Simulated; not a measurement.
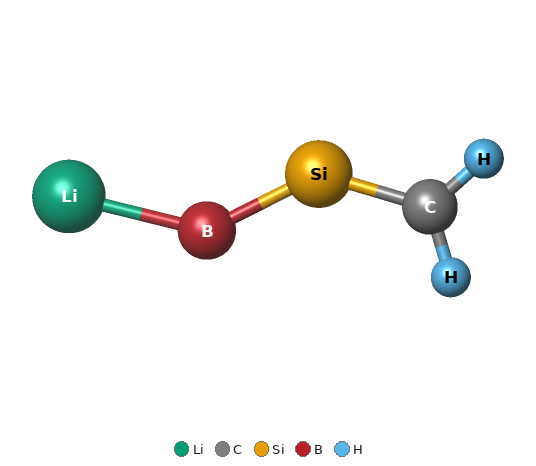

Computed geometry: PBE-D4/def2-SVP optimisation. No frequency run is at hand to confirm it as a minimum. Method: RKS PBE-D4/def2-SVP.

What is the dipole moment?

6.48 D.

Cost: the run behind this (6 atoms in its input) took 24 s on 2 threads of Arm Neoverse V1. The host was shared, so the time is rough. The program was a development build.
